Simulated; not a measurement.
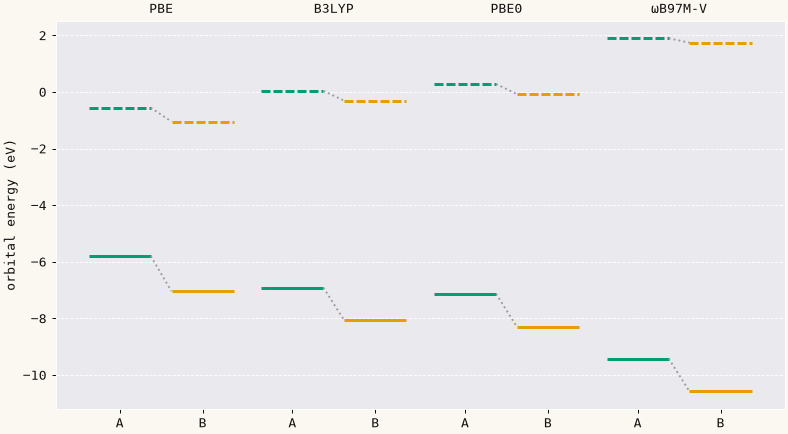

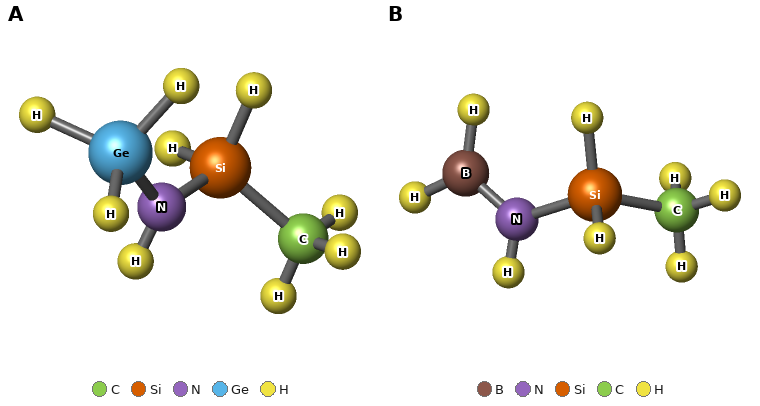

One change: A, CH₉GeNSi (SMILES C[SiH2][NH][GeH3]), becomes B, CH₈BNSi (SMILES BN[SiH2]C). GeH₃ on N is replaced by BH₂. HOMO (solid) and LUMO (dashed) computed in def2-TZVPP at PBE0-D4/def2-TZVP geometries, both minima by their frequencies, gas phase. Empty levels above zero depend strongly on the basis.

Q: What does the change do to HOMO and LUMO?

A: PBE: the HOMO falls by 1.24 eV, the LUMO falls by 0.49 eV, and the separation goes from 5.25 to 5.99 eV. B3LYP: the HOMO falls by 1.16 eV, the LUMO falls by 0.35 eV, and the separation goes from 6.95 to 7.76 eV. PBE0: the HOMO falls by 1.16 eV, the LUMO falls by 0.36 eV, and the separation goes from 7.42 to 8.22 eV. ωB97M-V: the HOMO falls by 1.16 eV, the LUMO falls by 0.16 eV, and the separation goes from 11.32 to 12.32 eV.

Q: Do the functionals agree on the effect?

A: They agree on the direction for both levels; the HOMO shift lies between −1.24 and −1.16 eV and the LUMO shift between −0.49 and −0.16 eV, while the separations themselves differ by up to 6.3 eV between functionals.

Caveats: one conformer of each flexible molecule.
